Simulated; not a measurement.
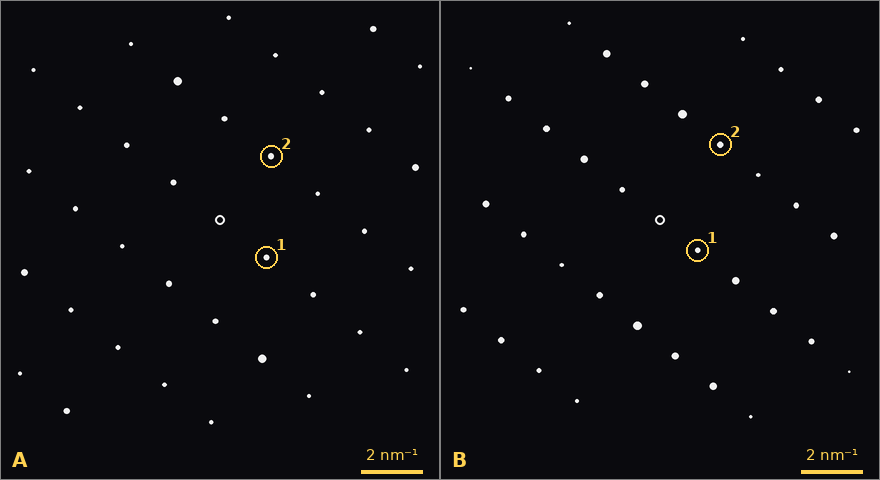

Kinematic electron diffraction patterns (120 kV, B = 0.5 Å², same scale) along [110] of the run's own cell, for the start and the end of one relaxation of MgAl2Rh2 with DFT, PAW plane waves, r2scan, spin-orbit. k mesh 6×6×3. The start is a generated model structure, and the relaxation ends in the nearest stationary point of its symmetry, not necessarily the ground state. Spot 1 is 0 0 -1 and spot 2 is -1 1 0 in both.

Start structure:

```yaml
crystal:
  lattice:
    - [3.61284, 0.00000, 0.00000]
    - [-1.80642, 3.12881, 0.00000]
    - [0.00000, 0.00000, 6.22325]
  atoms:
    - { symbol: Al, position: [0.33333, 0.66667, 0.37730] }
    - { symbol: Al, position: [0.66667, 0.33333, 0.62270] }
    - { symbol: Rh, position: [0.33333, 0.66667, 0.73460] }
    - { symbol: Rh, position: [0.66667, 0.33333, 0.26540] }
    - { symbol: Mg, position: [0.00000, 0.00000, 0.00000] }
```

Question: Which pattern belongs to the start structure, and which to the relaxed one?

Answer: B is the start: its cell gives d(1) = 6.223 Å, d(2) = 3.129 Å and an angle of 90.0°. A is the relaxed structure, with d(1) = 5.045 Å (-18.9 %), d(2) = 3.698 Å (+18.2 %) and 90.0°.

Question: Name reflections whose intensity changes strongly on relaxation.

Answer: 1 -1 -1 goes from 100 to 18 % of the strongest spot; 0 0 3 goes from 33 to 6.3 % of the strongest spot; 0 0 2 goes from 68 to 17 % of the strongest spot.

Question: What did the relaxation do to the structure and the energy?

Answer: The volume changed by +13.3 % to 15.94 Å³ an atom; with the mean shift removed, the atoms moved by up to 0.48 Å relative to the cell; the space group stayed P-3m1 (No. 164); the free energy fell by 740 meV an atom. Relaxed cell: a = 4.270 Å, b = 4.270 Å, c = 5.045 Å, α = 90.00°, β = 90.00°, γ = 120.00°.

The run behind this (5 atoms in its input) took 11 min on 2 threads of Arm Neoverse V1, with a peak memory of 0.88 GiB. The command was `dft run input.yaml --threads 2 --pin off --max-ram 2560MiB --backend cpu --events-out ev --progress --plain --runs-dir out`. The host was shared, and the program was a development build.
